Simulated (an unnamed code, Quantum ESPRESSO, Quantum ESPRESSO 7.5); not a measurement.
## Complex bands of CdF2, fluorite type, lattice constant set to 5.538 Å

Wanted: the complex band structure of CdF2, fluorite type, lattice constant set to 5.538 Å, as for a tunnel barrier.

Main program and level: Quantum ESPRESSO 7.5; plane-wave DFT, LDA, GBRV ultrasoft pseudopotentials (cross-check by the unnamed code with PAW datasets).

### 1. The structure

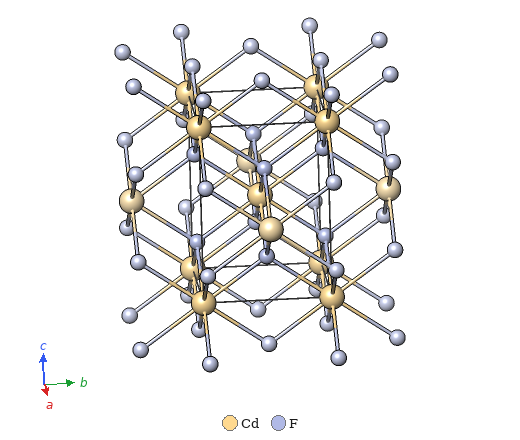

Start, viewed from the side, with the c axis up; cadmium orange, fluorine light blue. Some periodic images of atoms are drawn too.

### 2. Self-consistent run

pwcond needs a cell whose third axis lies along the current and stands perpendicular to the other two.

Input file scf.in:

```
&control
  prefix = 'scf'
  outdir = './out'
  pseudo_dir = './pseudo'
  calculation = 'scf'
  tprnfor = .true.
/
&system
  ibrav = 0
  nat = 6
  ntyp = 2
  ecutwfc = 40
  ecutrho = 200
  occupations = 'fixed'
  nbnd = 30
/
&electrons
  conv_thr = 1e-09
  mixing_beta = 0.6
  electron_maxstep = 120
/
ATOMIC_SPECIES
  Cd  112.4140  cd_lda_v1.uspp.F.UPF
  F   18.9984  f_lda_v1.4.uspp.F.UPF
CELL_PARAMETERS angstrom
  3.91595735421110 0.00000000000000 0.00000000000000
  0.00000000000000 3.91595735421110 0.00000000000000
  0.00000000000000 0.00000000000000 5.53800000000000
ATOMIC_POSITIONS crystal
  Cd  0.000000000000 0.000000000000 0.000000000000
  F   0.500000000000 0.000000000000 0.250000000000
  F   0.000000000000 0.500000000000 0.250000000000
  Cd  0.500000000000 0.500000000000 0.500000000000
  F   0.500000000000 0.000000000000 0.750000000000
  F   0.000000000000 0.500000000000 0.750000000000
K_POINTS automatic
  6 6 6 0 0 0
```

Run with:

```sh
OMP_NUM_THREADS=1 mpirun -n 2 pw.x -nk 2 -in scf.in > scf.out
```

What it wrote:

```text
Program PWSCF v.7.5 starts
[citation notice left out]

     Parallel version (MPI & OpenMP), running on       2 processor cores
     Number of MPI processes:                 2
     Threads/MPI process:                     1

     MPI processes distributed on     1 nodes
[...]
Current dimensions of program PWSCF are:
     Max number of different atomic species (ntypx) = 10
     Max number of k-points (npk) =  40000
     Max angular momentum in pseudopotentials (lmaxx) =  4
     Found identity + ( -0.5000 -0.5000 -0.5000) symmetry
     This is a supercell, fractional translations are disabled
     Message from routine setup:
     using ibrav=0 with symmetry is DISCOURAGED, use correct ibrav instead

     K-points division:     npool     =       2
     Subspace diagonalization in iterative solution of the eigenvalue problem:
     a serial algorithm will be used

     G-vector sticks info
     --------------------
     sticks:   dense  smooth     PW     G-vecs:    dense   smooth      PW
     Sum         877     697    213                27355    19603    3299

     Using Slab Decomposition

     bravais-lattice index     =            0
     lattice parameter (alat)  =       7.4001  a.u.
     unit-cell volume          =     573.0935 (a.u.)^3
     number of atoms/cell      =            6
     number of atomic types    =            2
     number of electrons       =        52.00
     number of Kohn-Sham states=           30
     kinetic-energy cutoff     =      40.0000  Ry
     charge density cutoff     =     200.0000  Ry
     scf convergence threshold =      1.0E-09
     mixing beta               =       0.6000
     number of iterations used =            8  plain     mixing
     Exchange-correlation=  SLA  PZ   NOGX NOGC
                           (   1   1   0   0   0   0   0)

     celldm(1)=   7.400087  celldm(2)=   0.000000  celldm(3)=   0.000000
     celldm(4)=   0.000000  celldm(5)=   0.000000  celldm(6)=   0.000000

     crystal axes: (cart. coord. in units of alat)
               a(1) = (   1.000000   0.000000   0.000000 )
               a(2) = (   0.000000   1.000000   0.000000 )
               a(3) = (   0.000000   0.000000   1.414214 )

     reciprocal axes: (cart. coord. in units 2 pi/alat)
               b(1) = (  1.000000  0.000000  0.000000 )
               b(2) = (  0.000000  1.000000  0.000000 )
               b(3) = (  0.000000  0.000000  0.707107 )

     PseudoPot. # 1 for Cd read from file:
     ./pseudo/cd_lda_v1.uspp.F.UPF
     Pseudo is Ultrasoft + core correction, Zval = 12.0
     Generated by new atomic code, or converted to UPF format
     Using radial grid of  889 points,  6 beta functions with:
                l(1) =   0
                l(2) =   0
                l(3) =   1
                l(4) =   1
                l(5) =   2
                l(6) =   2
     Q(r) pseudized with  6 coefficients,  rinner =    1.000   1.000   1.000
                                                       1.000   1.000

     PseudoPot. # 2 for F  read from file:
     ./pseudo/f_lda_v1.4.uspp.F.UPF
     Pseudo is Ultrasoft, Zval =  7.0
     Generated by new atomic code, or converted to UPF format
     Using radial grid of  799 points,  4 beta functions with:
                l(1) =   0
                l(2) =   0
                l(3) =   1
                l(4) =   1
     Q(r) pseudized with  8 coefficients,  rinner =    0.950   0.950   0.950

     atomic species   valence    mass     pseudopotential
     Cd               12.00   112.41400     Cd( 1.00)
     F                 7.00    18.99840     F ( 1.00)

     16 Sym. Ops., with inversion, found

   Cartesian axes

     site n.     atom                  positions (alat units)
         1        Cd     tau(   1) = (   0.0000000   0.0000000   0.0000000  )
         2        F      tau(   2) = (   0.5000000   0.0000000   0.3535534  )
         3        F      tau(   3) = (   0.0000000   0.5000000   0.3535534  )
         4        Cd     tau(   4) = (   0.5000000   0.5000000   0.7071068  )
         5        F      tau(   5) = (   0.5000000   0.0000000   1.0606602  )
         6        F      tau(   6) = (   0.0000000   0.5000000   1.0606602  )

     number of k points=    40
                       cart. coord. in units 2pi/alat
        k(    1) = (   0.0000000   0.0000000   0.0000000), wk =   0.0092593
        k(    2) = (   0.0000000   0.0000000   0.1178511), wk =   0.0185185
        k(    3) = (   0.0000000   0.0000000   0.2357023), wk =   0.0185185
        k(    4) = (   0.0000000   0.0000000  -0.3535534), wk =   0.0092593
        k(    5) = (   0.0000000   0.1666667   0.0000000), wk =   0.0370370
        k(    6) = (   0.0000000   0.1666667   0.1178511), wk =   0.0740741
        k(    7) = (   0.0000000   0.1666667   0.2357023), wk =   0.0740741
        k(    8) = (   0.0000000   0.1666667  -0.3535534), wk =   0.0370370
        k(    9) = (   0.0000000   0.3333333   0.0000000), wk =   0.0370370
        k(   10) = (   0.0000000   0.3333333   0.1178511), wk =   0.0740741
[...]
k(   40) = (  -0.5000000  -0.5000000  -0.3535534), wk =   0.0092593

     Dense  grid:    27355 G-vectors     FFT dimensions: (  36,  36,  48)

     Smooth grid:    19603 G-vectors     FFT dimensions: (  30,  30,  45)

     Estimated max dynamical RAM per process >      85.89 MB

     Estimated total dynamical RAM >     165.11 MB

     Check: negative core charge=   -0.000002

     Initial potential from superposition of free atoms

     starting charge      50.9999, renormalised to      52.0000

     negative rho (up, down):  3.761E-02 0.000E+00
     Starting wfcs are   34 randomized atomic wfcs

     total cpu time spent up to now is        1.5 secs

     per-process dynamical memory:    48.6 Mb

     Self-consistent Calculation

     iteration #  1     ecut=    40.00 Ry     beta= 0.60
     Davidson diagonalization with overlap
     ethr =  1.00E-02,  avg # of iterations =  2.0

     Threshold (ethr) on eigenvalues was too large:
     Diagonalizing with lowered threshold

     Davidson diagonalization with overlap
     ethr =  3.88E-04,  avg # of iterations =  1.6

     negative rho (up, down):  3.713E-02 0.000E+00

     total cpu time spent up to now is        4.0 secs

     total energy              =    -423.48882924 Ry
     estimated scf accuracy    <       0.19514590 Ry

     iteration #  2     ecut=    40.00 Ry     beta= 0.60
[...]
negative rho (up, down):  3.742E-02 0.000E+00

[...]
total energy              =    -423.52872132 Ry
     estimated scf accuracy    <       0.12650989 Ry

     iteration #  3     ecut=    40.00 Ry     beta= 0.60
[...]
negative rho (up, down):  3.748E-02 0.000E+00

[...]
total energy              =    -423.55242457 Ry
     estimated scf accuracy    <       0.00353836 Ry

     iteration #  4     ecut=    40.00 Ry     beta= 0.60
[...]
negative rho (up, down):  3.745E-02 0.000E+00

[...]
total energy              =    -423.55260817 Ry
     estimated scf accuracy    <       0.00017603 Ry

     iteration #  5     ecut=    40.00 Ry     beta= 0.60
[...]
negative rho (up, down):  3.748E-02 0.000E+00

[...]
total energy              =    -423.55270157 Ry
     estimated scf accuracy    <       0.00000378 Ry

     iteration #  6     ecut=    40.00 Ry     beta= 0.60
[...]
negative rho (up, down):  3.748E-02 0.000E+00

[...]
total energy              =    -423.55270511 Ry
     estimated scf accuracy    <       0.00000356 Ry

     iteration #  7     ecut=    40.00 Ry     beta= 0.60
[...]
negative rho (up, down):  3.749E-02 0.000E+00

[...]
total energy              =    -423.55270572 Ry
     estimated scf accuracy    <       0.00000001 Ry

     iteration #  8     ecut=    40.00 Ry     beta= 0.60
[...]
negative rho (up, down):  3.749E-02 0.000E+00

[...]
total energy              =    -423.55270573 Ry
     estimated scf accuracy    <          6.0E-09 Ry

     iteration #  9     ecut=    40.00 Ry     beta= 0.60
[...]
negative rho (up, down):  3.749E-02 0.000E+00

[...]
End of self-consistent calculation

          k = 0.0000 0.0000 0.0000 (  2477 PWs)   bands (ev):

   -16.7696 -16.3692 -16.1240 -15.8166  -2.1057  -2.1057  -2.1057  -1.8812
    -1.3384  -1.3384  -1.1465  -1.1465  -1.0496  -0.9283   0.2600   0.6228
     0.6228   2.4417   2.4417   2.4417   2.7271   2.7271   2.7271   2.8746
     3.1967   3.1967   5.7545  10.3335  12.1576  14.5996

          k = 0.0000 0.0000 0.1179 (  2465 PWs)   bands (ev):

   -16.7442 -16.3975 -16.1043 -15.8381  -2.0724  -2.0724  -2.0286  -1.8065
    -1.4247  -1.4247  -1.1721  -1.1400  -1.0562  -1.0088   0.3296   0.7700
     0.7700   2.1527   2.3129   2.3129   2.7346   2.7760   2.7760   2.8619
     3.1683   3.1683   6.1020   9.8717  12.2814  14.7302

          k = 0.0000 0.0000 0.2357 (  2457 PWs)   bands (ev):

   -16.6737 -16.4736 -16.0499 -15.8963  -1.9737  -1.9737  -1.8165  -1.6203
    -1.6159  -1.6159  -1.2566  -1.2276  -1.1224  -1.0739   0.5560   1.1317
     1.1317   1.5518   1.9978   1.9978   2.7564   2.8287   2.8715   2.8715
     3.0908   3.0908   6.9024   8.9190  12.6176  13.9117

          k = 0.0000 0.0000-0.3536 (  2486 PWs)   bands (ev):

   -16.5751 -16.5751 -15.9740 -15.9740  -1.8155  -1.8155  -1.8155  -1.8155
    -1.5239  -1.5239  -1.4121  -1.4121  -1.0983  -1.0982   0.9703   0.9703
     1.5759   1.5759   1.5759   1.5759   2.7898   2.7898   2.9833   2.9833
     2.9833   2.9833   7.8822   7.8822  13.1653  13.1653

          k = 0.0000 0.1667 0.0000 (  2463 PWs)   bands (ev):

   -16.7193 -16.3372 -16.1588 -15.8593  -2.0482  -2.0434  -1.9467  -1.7915
    -1.3817  -1.2709  -1.1776  -1.1470  -1.1159  -1.0312   0.1269   0.7991
     0.8855   1.8948   2.2191   2.3541   2.6515   2.7337   2.7406   2.8024
     3.0210   3.1430   6.4157  10.3419  12.6479  14.1675

          k = 0.0000 0.1667 0.1179 (  2450 PWs)   bands (ev):

   -16.6949 -16.3642 -16.1395 -15.8803  -2.0227  -2.0227  -1.8666  -1.7412
    -1.4741  -1.3611  -1.1653  -1.1653  -1.0898  -1.0432   0.2020   0.9137
     0.9740   1.7180   2.2465   2.2465   2.5313   2.7293   2.7755   2.7755
     2.9784   3.1175   6.7012   9.9953  12.5425  14.0704

[...]
highest occupied, lowest unoccupied level (ev):     3.2773    5.7545

!    total energy              =    -423.55270573 Ry
     estimated scf accuracy    <          4.2E-10 Ry

     The total energy is the sum of the following terms:
     one-electron contribution =    -132.66733521 Ry
     hartree contribution      =     107.51526871 Ry
     xc contribution           =    -114.45646845 Ry
     ewald contribution        =    -283.94417078 Ry

     convergence has been achieved in   9 iterations

     negative rho (up, down):  3.749E-02 0.000E+00

     Forces acting on atoms (cartesian axes, Ry/au):

     atom    1 type  1   force =     0.00000000    0.00000000    0.00000000
     atom    2 type  2   force =     0.00000000    0.00000000    0.00000018
     atom    3 type  2   force =     0.00000000    0.00000000    0.00000018
     atom    4 type  1   force =     0.00000000    0.00000000    0.00000000
     atom    5 type  2   force =     0.00000000    0.00000000   -0.00000018
     atom    6 type  2   force =     0.00000000    0.00000000   -0.00000018

     Total force =     0.000000     Total SCF correction =     0.000002
     SCF correction compared to forces is large: reduce conv_thr to get better values

[...]
=------------------------------------------------------------------------------=
   JOB DONE.
=------------------------------------------------------------------------------=
```

Wall time 19 s (2 MPI ranks of Intel Xeon Platinum 8488C (Sapphire Rapids), shared host); peak memory 0.26 GiB; 38 s of CPU time.

Numbers from this step:

| Quantity | Value |
| --- | --- |
| free energy | -5762.7281 eV |
| valence top, on the run's zero | 3.277 eV |
| conduction bottom, on the run's zero | 5.755 eV |
| gap by band count | 2.477 eV |

The program's own clock; routines nest. Time by routine:

| routine | wall time (s) | calls |
| --- | --- | --- |
| PWSCF | 18.29 | 1 |
| electrons | 16.5 | 1 |
| c_bands | 13.86 | 10 |
| cegterg | 12.58 | 200 |
| h_psi | 8.76 | 843 |
| fftw | 7.18 | 40784 |
| vloc_psi | 7.14 | 843 |
| sum_band | 2.18 | 10 |
| init_run | 1.44 | 1 |
| calbec | 1.19 | 1123 |
| h_psi:calbec | 0.84 | 843 |
| add_vuspsi | 0.71 | 843 |
| s_psi | 0.7 | 843 |
| wfcinit | 0.62 | 1 |

The run needed 9 iterations to bring the estimated error under 1e-09 Ry.

[end of part 1 of 4]

[Logs are printed without paths, hosts, clocks, repeated set-up lines and the standing remarks that a program may print on its own settings, such as how far it seeks lower states.]

[Hosts, paths, dates, database ids (printed as entryN), source tags and the programs' standing remarks are cut or masked in the printed files.]

[Maps of the electrostatic potential energy from the unnamed code leave out the sawtooth potential of an applied field or a dipole correction, so their vacuum need not be flat; planar profiles and work functions include it.]
